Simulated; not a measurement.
# CCl$_{2}$SiSn (SMILES Cl[C]1=[Sn+][Si]1Cl) (charge +1, doublet): what the fields show

Input

```
crystal:
  periodic: [false, false, false]
  atoms:
    - {symbol: C, position_ang: [-0.819309, -0.324133, -0.756025]}
    - {symbol: Cl, position_ang: [-1.425643, -0.991354, -2.144461]}
    - {symbol: Cl, position_ang: [0.133439, -2.875840, 1.192618]}
    - {symbol: Si, position_ang: [-0.088677, -0.899600, 0.828393]}
    - {symbol: Sn, position_ang: [-0.408325, 1.573091, 0.275551]}
basis:
  gaussian: {orbitals: def2-TZVPD}
total_charge: 1
magnetization: {spin_polarized: true, initial_magnetization: 1}
hamiltonian: {xc: pbe0}
output: {forces: true, orbitals: {seedname: orbitals}}
```

Command:

```sh
dft run input.yaml --threads 2 --pin off --max-ram 4350MiB --events-out events.jsonl --progress --plain --runs-dir runs
```

Geometry: B3LYP-D3(BJ)/def2-SVP; core potentials replace the inner electrons of Sn.

Theory: isolated molecule in a Gaussian basis; Kohn-Sham density functional theory, functional PBE0.

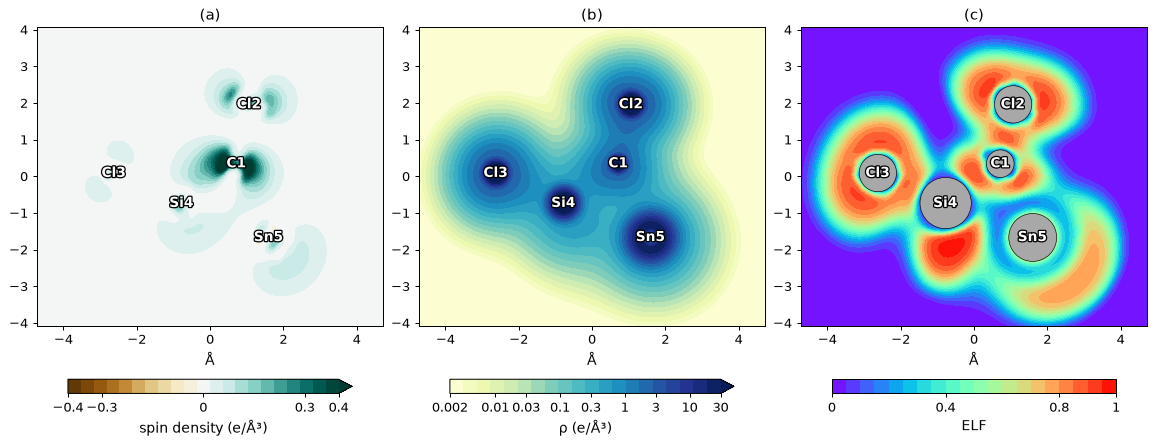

Figure 1. (a) spin density; (b) electron density; (c) ELF on the molecular plane. Grey discs cover the atomic cores in the ELF map.

**Describe what can be read from this map.**

- The section cuts through C, Cl, Si and Sn sites.
- C–Cl (1.66 Å): ρ is about 1.7 e/Å³ halfway; the ELF peaks at about 0.85 between the atoms (localised, covalent bonding).
- C–Si (1.84 Å): ρ at the midpoint is about 0.88 e/Å³; the ELF peaks at about 0.90 between the atoms (localised, covalent bonding).
- Si–Cl (2.02 Å): ρ is about 0.95 e/Å³ halfway; the ELF peaks at about 0.85 between the atoms: a polar covalent bond.
- C–Sn (2.20 Å): ρ is about 0.57 e/Å³ halfway; the ELF peaks at about 0.80 in the valence shell of C, 0.7 Å from its nucleus, and drops to about 0.15 between the two atoms.
- Si–Sn (2.55 Å): ρ is about 0.35 e/Å³ halfway; the ELF is about 0.30 at the midpoint.
- The ELF also peaks beside Cl3 and Cl2, away from the bonds: non-bonding electrons, paired or unpaired.
- The unpaired spin (1 electron) lies mostly on C1 (about 0.3), Sn5 (about 0.3), Cl2 (about 0.2) and Si4 (about 0.2), in electrons by Hirshfeld's partition.

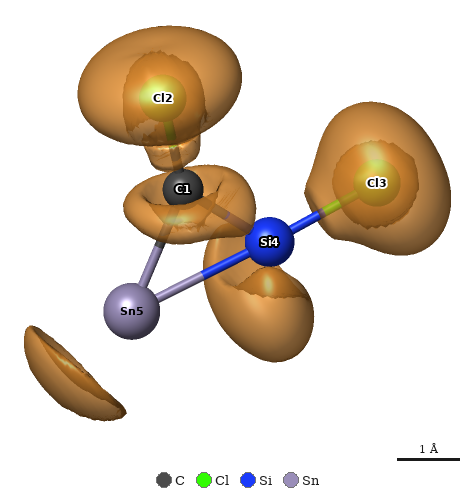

Figure 2. Isosurface of the electron localisation function at 0.75 (orange), seen at a tilt. Only the valence region is drawn (cores and ρ < 0.01 e/Å³ removed).

**Describe the localisation domains.**

The surface consists of one region on C in which the atom's valence shell and bonds are merged, two regions on Cl in which the atom's valence shell and bonds are merged, one lobe on Si, pointing away from the bonds (non-bonding electrons) and one lobe on Sn, pointing away from the bonds (non-bonding electrons).

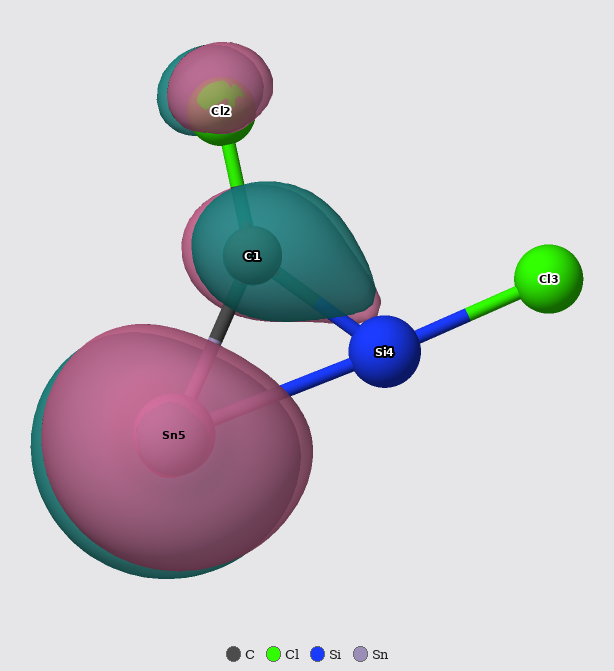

Figure 3. One frontier orbital at ±0.1 Å⁻³ᐟ² (teal and pink are the two phases), seen across its widest extent.

**Which orbital is it: HOMO (α) or LUMO (α)?**

The LUMO (α), at −7.39 eV. Its weight (Hirshfeld) is mainly on Sn5 (about 70 %), C1 (about 15 %), Si4 (about 5 %) and Cl2 (about 5 %); it changes sign across the molecular plane (π type).

Cost: the run behind this (5 atoms in its input) took 35 s on 2 threads of Intel Xeon Platinum 8375C (Ice Lake). The host was shared, so the time is rough. The program was a development build.
